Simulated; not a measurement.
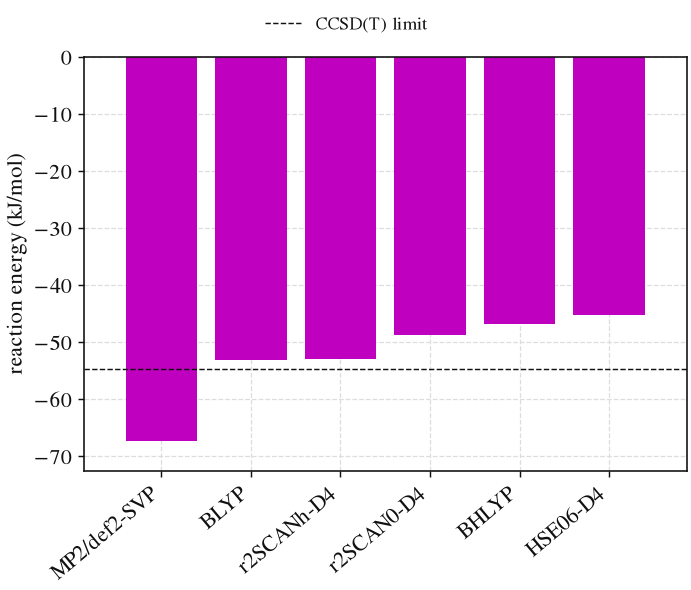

Electronic reaction energy of CH₄ClIn ([CH3][InH][Cl]) + C₂H₆O (CCO) → C₂H₆ClInO (CC[O][InH][Cl]) + CH₄ (C) (SMILES in brackets) at several levels (functionals in def2-TZVPP unless a basis is named), isolated molecules at PBE0-D4 triple-zeta geometries, minima by their frequencies, no zero-point or thermal terms. The line is frozen-core CCSD(T) at the basis limit (MP2 extrapolated from triple and quadruple zeta, plus CCSD(T) less MP2 in a smaller set). No dispersion term is added to BLYP and BHLYP. The distance of MP2/def2-SVP to the limit includes basis error. Core potentials past Kr.

What range do the values span, the line included?

Answer. From −67.3 kJ/mol (MP2/def2-SVP) to −45.2 kJ/mol (HSE06-D4).

Which level comes closest to the line (CCSD(T) limit), and which misses most?

Answer. Closest BLYP (−53.2 kJ/mol), against −54.8 kJ/mol; farthest MP2/def2-SVP (−67.3 kJ/mol).

Caveats: outer-core shells are correlated without core-valence functions, which makes the correlated values less sure; spin-orbit coupling is left out, and with In it can shift these values; one conformer of each flexible molecule.
